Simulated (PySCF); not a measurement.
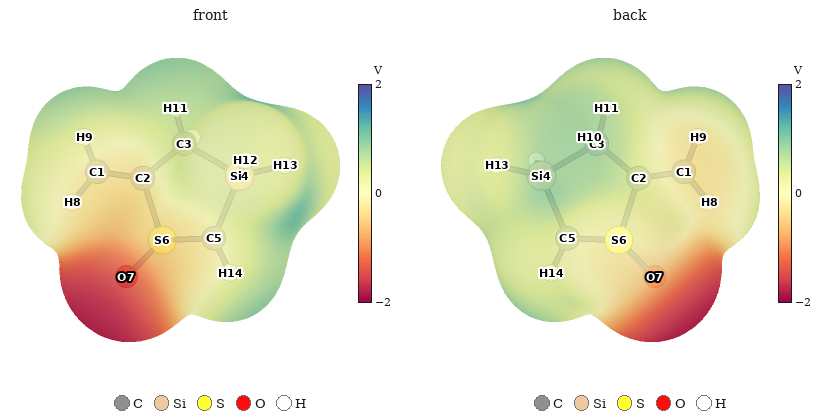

Figure. C4H7OSSi (doublet). The electrostatic potential painted on the density surface at 0.001 e/bohr³, seen from the front and from behind; red is negative and blue positive.

Geometry: GFN2-xTB.

All numbers below come from UKS B3LYP, pcH-1 on C H O S Si, non-relativistic, mean-field spin-orbit, GIAO (PySCF).

```tsv
atom	x (Å)	y (Å)	z (Å)
C	2.0489	0.1568	0.6326
C	0.9476	0.0719	-0.0815
C	0.2003	-1.0947	-0.5947
Si	-1.6379	-0.8004	-0.1234
C	-1.4536	1.0231	0.1063
S	0.0590	1.6195	-0.5201
O	0.5722	2.7325	0.2808
H	2.4260	1.1191	0.9383
H	2.6063	-0.7113	0.9452
H	0.2971	-1.1306	-1.6809
H	0.6142	-2.0202	-0.1989
H	-1.9589	-1.4773	1.1367
H	-2.5182	-1.2490	-1.2083
H	-2.2037	1.7600	0.3309
```

Q: Where is the surface potential most negative and most positive?

A: The most negative region (about −1.8 V) lies over O7, the most positive (about +1.1 V) over Si4. O7 is a likely acceptor of a hydrogen bond.

Cost: the PySCF run behind this (14 atoms in its input) took 94 s (wall time) on one thread of Arm Neoverse V2, with a peak memory of 0.97 GiB. The host was shared with other jobs.
